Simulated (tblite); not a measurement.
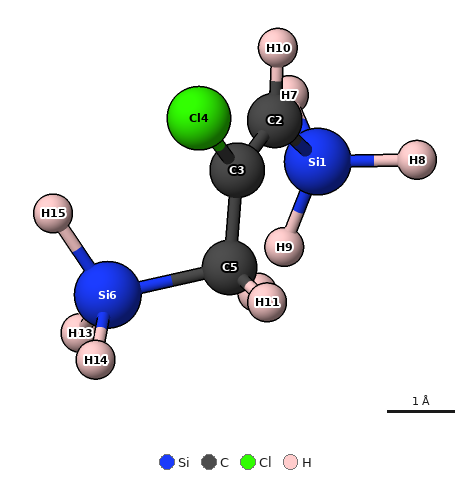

*The input geometry (ball-and-stick view, seen at a tilt; atoms are numbered from 1 in the order of the input).*

Run report: C₃H₉ClSi₂, geometry relaxation (part 1 of 4)

- system: C₃H₉ClSi₂
- method: GFN2-xTB geometry optimisation, gas phase (tblite 0.8.0)

It belongs to a series of runs on one base structure; here: H on C replaced by Cl.

Input
```
{"job": {"kind": "relax", "xc": "GFN2-xTB", "basis": "xTB"}, "charge": 0, "multiplicity": 1}
Si    -2.248800    -0.477500    -0.017000
C     -1.192800     0.999300     0.036800
C      0.097400     1.028600    -0.252200
Cl     0.969800     2.566900    -0.143300
C      0.783400    -0.192900    -0.686300
Si     2.157400    -0.498700     0.538300
H     -3.113000    -0.407300     1.200800
H     -3.104400    -0.344200    -1.222300
H     -1.589500    -1.762300     0.056300
H     -1.651000     1.943100     0.371100
H      1.204900    -0.035900    -1.715100
H      0.143900    -1.071600    -0.748900
H      1.885100    -1.799500     1.213400
H      3.420000    -0.532200    -0.209900
H      2.233200     0.592200     1.556500
```

The first line tells a small driver script what to run in tblite; the rest is the geometry in Å.

Run on 1 CPU thread, shared host.

Run as:
```bash
OMP_NUM_THREADS=1 python <driver script> task.json out
```

Log
```
step      E/eV     max force
  0    -516.53665    2.032
  1    -516.68596    0.826
  2    -516.73302    0.728
  3    -516.77239    0.535
  4    -516.79923    0.457
  5    -516.82131    0.299
  6    -516.83319    0.282
  7    -516.84570    0.335
  8    -516.85643    0.264
  9    -516.86709    0.274
 10    -516.87577    0.287
 11    -516.88227    0.206
 12    -516.88688    0.176
 13    -516.89090    0.183
 14    -516.89521    0.188
 15    -516.89986    0.189
 16    -516.90386    0.182
 17    -516.90646    0.145
 18    -516.90806    0.097
 19    -516.90933    0.094
 20    -516.91045    0.077
 21    -516.91144    0.086
 22    -516.91235    0.078
 23    -516.91316    0.059
 24    -516.91378    0.059
 25    -516.91421    0.042
 26    -516.91456    0.047
 27    -516.91488    0.042
 28    -516.91517    0.045
 29    -516.91545    0.051
 30    -516.91572    0.051
 31    -516.91598    0.037
 32    -516.91623    0.041
 33    -516.91649    0.044
 34    -516.91678    0.042
 35    -516.91706    0.044
 36    -516.91727    0.033
 37    -516.91739    0.027
 38    -516.91748    0.031
 39    -516.91761    0.040
 40    -516.91779    0.054
 41    -516.91802    0.054
 42    -516.91825    0.038
 43    -516.91851    0.045
 44    -516.91888    0.055
 45    -516.91938    0.084
 46    -516.91992    0.083
 47    -516.92034    0.052
 48    -516.92066    0.045
 49    -516.92105    0.063
 50    -516.92170    0.089
 51    -516.92262    0.112
 52    -516.92356    0.094
 53    -516.92439    0.071
 54    -516.92522    0.100
 55    -516.92625    0.113
 56    -516.92757    0.098
 57    -516.92888    0.103
 58    -516.92997    0.120
 59    -516.93088    0.121
 60    -516.93211    0.125
 61    -516.93376    0.104
 62    -516.93701    0.081
 63    -516.93833    0.084
 64    -516.93962    0.084
 65    -516.94026    0.075
 66    -516.94108    0.085
 67    -516.94205    0.087
 68    -516.94341    0.080
 69    -516.94394    0.054
 70    -516.94427    0.037
 71    -516.94446    0.044
 72    -516.94475    0.048
 73    -516.94518    0.053
 74    -516.94570    0.062
 75    -516.94611    0.057
 76    -516.94635    0.039
 77    -516.94649    0.033
 78    -516.94661    0.035
 79    -516.94680    0.035
 80    -516.94710    0.044
 81    -516.94755    0.057
 82    -516.94811    0.060
 83    -516.94862    0.053
 84    -516.94902    0.058
 85    -516.94949    0.062
 86    -516.95031    0.067
 87    -516.95179    0.094
 88    -516.95384    0.107
 89    -516.95588    0.102
 90    -516.95743    0.123
 91    -516.95879    0.090
 92    -516.96065    0.107
 93    -516.96384    0.117
 94    -516.96813    0.123
 95    -516.96875    0.204
 96    -516.97126    0.105
 97    -516.97211    0.066
 98    -516.97271    0.070
 99    -516.97352    0.084
100    -516.97507    0.106
101    -516.97742    0.114
102    -516.98029    0.109
103    -516.98163    0.109
104    -516.98100    0.176
105    -516.98323    0.108
106    -516.98388    0.072
107    -516.98468    0.054
108    -516.98616    0.062
109    -516.98672    0.081
110    -516.98740    0.074
111    -516.98773    0.102
112    -516.98827    0.041
113    -516.98857    0.034
114    -516.98896    0.052
115    -516.98921    0.057
116    -516.98977    0.070
117    -516.99026    0.060
118    -516.99065    0.046
119    -516.99083    0.028
120    -516.99094    0.022
121    -516.99102    0.022
122    -516.99109    0.018
123    -516.99116    0.019
124    -516.99124    0.020
125    -516.99133    0.017
126    -516.99139    0.018
127    -516.99142    0.012
128    -516.99143    0.008
```

Trajectory as extended XYZ (Å, eV, eV/Å), 53 of the 129 frames kept, from step=0 to step=128
```
15
Properties=species:S:1:pos:R:3:forces:R:3 step=0 energy=-516.53665
Si   -2.2488   -0.4775   -0.0170   -1.8930  -0.5500   0.3290
C    -1.1928    0.9993    0.0368    0.3850   1.9290   0.5090
C     0.0974    1.0286   -0.2522   -0.8800   0.1300  -0.3050
Cl    0.9698    2.5669   -0.1433   -0.0320  -0.7530  -0.1930
C     0.7834   -0.1929   -0.6863    0.9930   0.3740  -1.4420
Si    2.1574   -0.4987    0.5383    1.0880  -0.2770   1.1270
H    -3.1130   -0.4073    1.2008    0.1920  -0.0420  -0.3720
H    -3.1044   -0.3442   -1.2223    0.1890  -0.1860   0.2100
H    -1.5895   -1.7623    0.0563    0.0790  -0.3400  -0.0460
H    -1.6510    1.9431    0.3711    0.0900  -0.4890  -0.1410
H     1.2049   -0.0359   -1.7151   -0.2410  -0.0860   0.7460
H     0.1439   -1.0716   -0.7489   -0.0680   0.4740  -0.0420
H     1.8851   -1.7995    1.2134    0.1220   0.3920  -0.1690
H     3.4200   -0.5322   -0.2099    0.0020  -0.0680   0.1120
H     2.2332    0.5922    1.5565   -0.0270  -0.5080  -0.3230
15
Properties=species:S:1:pos:R:3:forces:R:3 step=2 energy=-516.73302
Si   -2.2948   -0.4844   -0.0070   -0.1280   0.0960   0.0960
C    -1.1996    1.0326    0.0514    0.2270  -0.4780  -0.0720
C     0.0858    1.0294   -0.2680   -0.6940  -0.0340  -0.2170
Cl    0.9709    2.5441   -0.1501    0.1270  -0.3940  -0.1940
C     0.8080   -0.1818   -0.7121    0.2100   0.0870   0.4090
Si    2.1865   -0.5059    0.5664    0.2390  -0.0590   0.0150
H    -3.1103   -0.4086    1.1926   -0.2370  -0.0270   0.1590
H    -3.1003   -0.3505   -1.2178   -0.0710  -0.1540  -0.0670
H    -1.5886   -1.7713    0.0547   -0.1370   0.0350  -0.0500
H    -1.6529    1.9402    0.3712   -0.2560   0.5120   0.2100
H     1.2025   -0.0361   -1.7032    0.2730   0.1120  -0.3400
H     0.1445   -1.0532   -0.7511    0.1410   0.4970  -0.0710
H     1.8890   -1.7888    1.2092    0.0730   0.0460   0.0210
H     3.4222   -0.5349   -0.2064    0.2040  -0.0860   0.0620
H     2.2327    0.5773    1.5483    0.0290  -0.1510   0.0380
15
Properties=species:S:1:pos:R:3:forces:R:3 step=5 energy=-516.82131
Si   -2.3268   -0.4832    0.0062   -0.0390  -0.0040   0.0720
C    -1.2235    1.0274    0.0658    0.0090   0.1260  -0.0420
C     0.0485    1.0229   -0.3015    0.0170   0.0470   0.1700
Cl    0.9842    2.4941   -0.1764    0.0310   0.0450  -0.1590
C     0.8404   -0.1588   -0.7022   -0.1500   0.0900  -0.2430
Si    2.2215   -0.5132    0.5742   -0.1100   0.0810  -0.1940
H    -3.1397   -0.4121    1.2105   -0.2100  -0.0290   0.0920
H    -3.1083   -0.3711   -1.2240   -0.0970  -0.1160  -0.0220
H    -1.6064   -1.7683    0.0483   -0.1470   0.1030  -0.0210
H    -1.6688    1.9668    0.3845    0.0640  -0.1850  -0.0350
H     1.2285   -0.0238   -1.7162    0.1670   0.1260   0.1810
H     0.1588   -0.9999   -0.7593    0.0550  -0.1190  -0.0420
H     1.8989   -1.7841    1.2122    0.0610  -0.0950   0.0520
H     3.4509   -0.5468   -0.1988    0.2630  -0.0840   0.0180
H     2.2373    0.5582    1.5548    0.0830   0.0130   0.1730
15
Properties=species:S:1:pos:R:3:forces:R:3 step=7 energy=-516.84570
Si   -2.3381   -0.4812    0.0150   -0.3060   0.1050   0.0860
C    -1.2333    1.0289    0.0674    0.0880   0.0210  -0.0570
C     0.0378    1.0234   -0.3026    0.1350   0.0720   0.0930
Cl    0.9917    2.4805   -0.1976   -0.0110   0.1910  -0.1040
C     0.8410   -0.1453   -0.7094   -0.0770  -0.0650  -0.1000
Si    2.2256   -0.5100    0.5613    0.0400   0.0240   0.0810
H    -3.1668   -0.4153    1.2250   -0.0520  -0.0230  -0.1160
H    -3.1186   -0.3871   -1.2279   -0.0270  -0.0860   0.1160
H    -1.6239   -1.7594    0.0446   -0.0440  -0.0290   0.0120
H    -1.6711    1.9659    0.3878   -0.0070  -0.0620   0.0030
H     1.2513   -0.0092   -1.7119    0.0800   0.1630   0.0960
H     0.1680   -0.9894   -0.7660   -0.0070  -0.2370  -0.1080
H     1.9072   -1.7888    1.2167    0.0880   0.1030  -0.0880
H     3.4796   -0.5572   -0.1940    0.0240  -0.0530   0.1020
H     2.2452    0.5522    1.5697    0.0770  -0.1240  -0.0160
15
Properties=species:S:1:pos:R:3:forces:R:3 step=10 energy=-516.87577
Si   -2.3775   -0.4675    0.0329    0.1200   0.0080  -0.0480
C    -1.2363    1.0290    0.0632    0.0210  -0.0810   0.0410
C     0.0392    1.0282   -0.2956    0.0010  -0.1080  -0.1070
Cl    0.9983    2.4898   -0.2373   -0.1040   0.0940  -0.0200
C     0.8369   -0.1400   -0.7208    0.1770  -0.1130   0.1950
Si    2.2353   -0.5042    0.5512    0.0780  -0.0560   0.0690
H    -3.2121   -0.4211    1.2325   -0.0710   0.0390  -0.0460
H    -3.1389   -0.4172   -1.2190   -0.0990   0.0130   0.0660
H    -1.6548   -1.7474    0.0427   -0.0580   0.0350   0.0660
H    -1.6752    1.9592    0.3927   -0.0220   0.0640   0.0040
H     1.2893    0.0314   -1.6974   -0.0660   0.0780  -0.0120
H     0.1809   -1.0035   -0.7914    0.0710   0.0160  -0.1550
H     1.9291   -1.7824    1.2103    0.0430   0.0560  -0.0950
H     3.5155   -0.5768   -0.1729   -0.1470   0.0060   0.1080
H     2.2659    0.5303    1.5870    0.0540  -0.0520  -0.0670
15
Properties=species:S:1:pos:R:3:forces:R:3 step=12 energy=-516.88688
Si   -2.3881   -0.4615    0.0375    0.1520  -0.0300  -0.0270
C    -1.2344    1.0262    0.0644    0.0100  -0.0050   0.0550
C     0.0412    1.0238   -0.2986   -0.0370  -0.0640  -0.0110
Cl    0.9926    2.5007   -0.2539   -0.1530  -0.0560  -0.0110
C     0.8465   -0.1454   -0.7159    0.0620   0.0460   0.0150
Si    2.2444   -0.5056    0.5539   -0.0350  -0.0130  -0.0130
H    -3.2331   -0.4205    1.2299   -0.0530   0.0620  -0.0350
H    -3.1533   -0.4276   -1.2099   -0.1110   0.0510   0.0200
H    -1.6697   -1.7416    0.0469   -0.0220   0.0060   0.0740
H    -1.6774    1.9590    0.3939    0.0530  -0.0220  -0.0560
H     1.2985    0.0524   -1.6902   -0.0430  -0.0030   0.0320
H     0.1907   -1.0099   -0.8120    0.1280   0.0820  -0.0880
H     1.9405   -1.7763    1.2011   -0.0120  -0.1450   0.0160
H     3.5193   -0.5839   -0.1576    0.0150   0.0120  -0.0040
H     2.2778    0.5182    1.5887    0.0450   0.0770   0.0320
15
Properties=species:S:1:pos:R:3:forces:R:3 step=15 energy=-516.89986
Si   -2.3884   -0.4578    0.0406   -0.1840  -0.0360   0.0240
C    -1.2320    1.0194    0.0731   -0.0330  -0.0340  -0.0090
C     0.0388    1.0128   -0.3020    0.0060   0.0730   0.0940
Cl    0.9638    2.5045   -0.2755   -0.0550  -0.0040   0.0010
C     0.8640   -0.1429   -0.7106   -0.0780   0.0780  -0.1350
Si    2.2516   -0.5101    0.5597   -0.0070  -0.0310   0.0750
H    -3.2631   -0.4099    1.2186    0.0410   0.0670  -0.0770
H    -3.1848   -0.4318   -1.1941   -0.0010   0.0650   0.0570
H    -1.6877   -1.7380    0.0632    0.0750  -0.0980   0.0540
H    -1.6726    1.9576    0.3875    0.0410  -0.0130  -0.0410
H     1.3073    0.0775   -1.6804    0.1190   0.0230  -0.0490
H     0.2203   -1.0071   -0.8480    0.0240  -0.0550   0.0240
H     1.9518   -1.7907    1.1925   -0.0300  -0.1020   0.0220
H     3.5282   -0.5904   -0.1414    0.0720   0.0120  -0.0570
H     2.2984    0.5148    1.5949    0.0110   0.0540   0.0160
15
Properties=species:S:1:pos:R:3:forces:R:3 step=17 energy=-516.90646
Si   -2.3982   -0.4586    0.0438   -0.0820  -0.0730   0.0070
C    -1.2334    1.0120    0.0779   -0.0540  -0.0570  -0.0360
C     0.0369    1.0096   -0.2981   -0.0120  -0.0030   0.0060
Cl    0.9419    2.5072   -0.2896    0.0240   0.0820   0.0270
C     0.8705   -0.1363   -0.7150    0.0280  -0.0180  -0.0250
Si    2.2551   -0.5149    0.5663    0.0300  -0.0340   0.0200
H    -3.2814   -0.3983    1.2081   -0.0010   0.0600   0.0250
H    -3.2060   -0.4301   -1.1809    0.0140   0.0570   0.0030
H    -1.6952   -1.7410    0.0775    0.0420  -0.0380   0.0370
H    -1.6668    1.9557    0.3806   -0.0210   0.0090   0.0000
H     1.3222    0.0958   -1.6777    0.1270   0.0470  -0.0510
H     0.2414   -1.0084   -0.8695   -0.0260  -0.0390   0.0470
H     1.9570   -1.8074    1.1888   -0.0230   0.0160  -0.0140
H     3.5392   -0.5939   -0.1347   -0.0300   0.0130  -0.0080
H     2.3125    0.5166    1.6007   -0.0160  -0.0210  -0.0370
15
Properties=species:S:1:pos:R:3:forces:R:3 step=20 energy=-516.91045
Si   -2.4070   -0.4676    0.0456    0.0590   0.0040   0.0150
C    -1.2380    1.0040    0.0756    0.0310   0.0000  -0.0370
C     0.0348    1.0070   -0.2967    0.0080  -0.0240  -0.0580
Cl    0.9326    2.5154   -0.2902   -0.0270  -0.0160   0.0340
C     0.8766   -0.1343   -0.7203    0.0340   0.0010   0.0250
Si    2.2576   -0.5202    0.5700   -0.0230   0.0120  -0.0530
H    -3.2884   -0.3854    1.2072   -0.0250   0.0310   0.0610
H    -3.2137   -0.4211   -1.1763   -0.0020   0.0160  -0.0330
H    -1.6927   -1.7470    0.0887   -0.0170   0.0090   0.0230
H    -1.6663    1.9532    0.3764   -0.0330  -0.0690  -0.0080
H     1.3404    0.1064   -1.6797    0.0150  -0.0020   0.0650
H     0.2489   -1.0111   -0.8728    0.0310   0.0460  -0.0040
H     1.9552   -1.8145    1.1865   -0.0160   0.0270  -0.0090
H     3.5399   -0.5932   -0.1343   -0.0160  -0.0040  -0.0020
H     2.3158    0.5165    1.5986   -0.0190  -0.0300  -0.0210
15
Properties=species:S:1:pos:R:3:forces:R:3 step=22 energy=-516.91235
Si   -2.4092   -0.4722    0.0482   -0.0120   0.0540   0.0210
C    -1.2388    0.9987    0.0712    0.0350  -0.0100  -0.0260
C     0.0341    1.0037   -0.3009    0.0260   0.0400  -0.0170
Cl    0.9256    2.5192   -0.2883   -0.0360  -0.0520   0.0240
C     0.8833   -0.1333   -0.7212   -0.0270   0.0350  -0.0030
Si    2.2583   -0.5225    0.5685   -0.0170   0.0140  -0.0130
H    -3.2946   -0.3755    1.2115    0.0300   0.0100  -0.0050
H    -3.2181   -0.4151   -1.1759    0.0310  -0.0120   0.0180
H    -1.6930   -1.7497    0.0970   -0.0290   0.0030   0.0180
H    -1.6692    1.9467    0.3737   -0.0190  -0.0730  -0.0200
H     1.3532    0.1130   -1.6762   -0.0080  -0.0210   0.0520
H     0.2555   -1.0090   -0.8754    0.0340   0.0240  -0.0370
H     1.9531   -1.8156    1.1840   -0.0170   0.0090  -0.0020
H     3.5391   -0.5934   -0.1337    0.0250  -0.0140  -0.0210
H     2.3162    0.5131    1.5955   -0.0170  -0.0060   0.0090
15
Properties=species:S:1:pos:R:3:forces:R:3 step=25 energy=-516.91421
Si   -2.4142   -0.4715    0.0535   -0.0080  -0.0090  -0.0030
C    -1.2372    0.9908    0.0648   -0.0200  -0.0130   0.0050
C     0.0351    1.0037   -0.3062   -0.0100   0.0030   0.0190
Cl    0.9143    2.5200   -0.2870    0.0210   0.0270   0.0170
C     0.8888   -0.1287   -0.7220    0.0040  -0.0030  -0.0070
Si    2.2594   -0.5240    0.5662    0.0260  -0.0020   0.0240
H    -3.3014   -0.3637    1.2149    0.0400   0.0080  -0.0090
H    -3.2218   -0.4124   -1.1715    0.0280  -0.0220   0.0200
H    -1.7001   -1.7505    0.1087   -0.0370   0.0090   0.0150
H    -1.6743    1.9332    0.3687   -0.0190   0.0080  -0.0110
H     1.3686    0.1218   -1.6679    0.0110   0.0010  -0.0390
H     0.2677   -1.0056   -0.8864   -0.0120  -0.0090  -0.0380
H     1.9508   -1.8165    1.1803   -0.0170   0.0010  -0.0020
H     3.5429   -0.5967   -0.1334    0.0040  -0.0130  -0.0130
H     2.3172    0.5082    1.5952   -0.0120   0.0130   0.0220
```

Timing: the GFN2-xTB geometry optimisation behind this (15 atoms in its input) needed 0.96 s on one thread of Arm Neoverse V1, with a peak memory of 0.18 GiB. The machine was shared, so the time is rough.
